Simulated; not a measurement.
# H on Hf(0001): the work function

The potential energy of an electron, averaged over planes parallel to the surface, for a clean slab of Hf(0001) and one with H on its upper face (PBE). Zero is each slab's Fermi level.

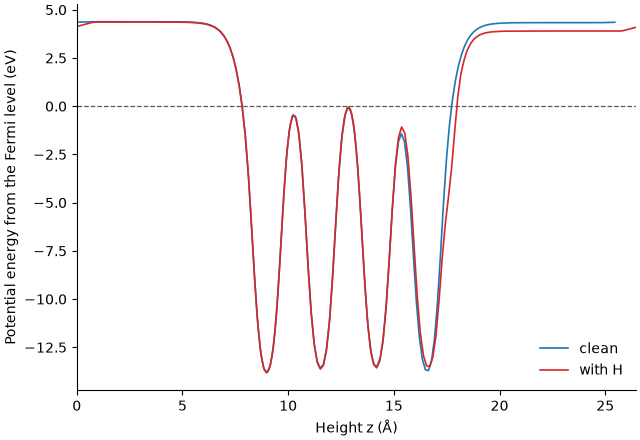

There is one H atom to 8.9 Å² of surface. H lowers the work function of the covered face from 4.33 to 3.90 eV; the bare lower face of the same slab stays at 4.36 eV. A drop means that the layer carries a dipole with its positive end outwards, of 0.02 e Å for each adsorbate. The slopes at the cell's edges are the counter-step of the dipole correction.

Unless a measurement is named, the values are calculated.

What the underlying runs cost (relaxation of atoms, PBE, k-mesh 12×12×1, cutoff 420 eV), all on 4 threads of Arm Neoverse V1, shared host:

| formula | atoms | wall time |
| --- | --- | --- |
| Hf | 4 | 34 s |
| Hf4H | 5 | 27 s |
